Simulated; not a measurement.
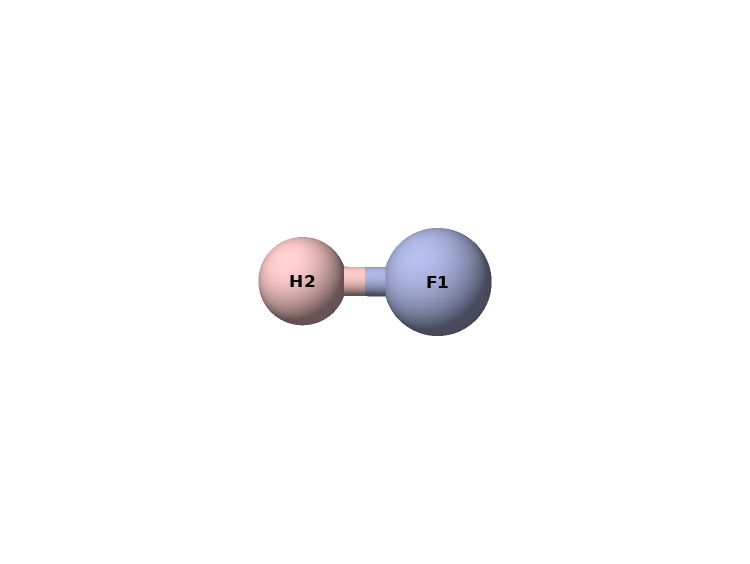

Numbered structure. Computed geometry: PBE0-D4/def2-TZVP optimisation. No frequency run is at hand to confirm it as a minimum.

Which atoms are bonded, and how long are the bonds?

```json
{"bond": "F1–H2", "length (Å)": "0.920"}
```

Run time: the PBE0-D4/def2-TZVP relaxation behind this (2 atoms in its input) took 0.65 s (wall time) on 2 threads (processor not recorded). The program was a development build.
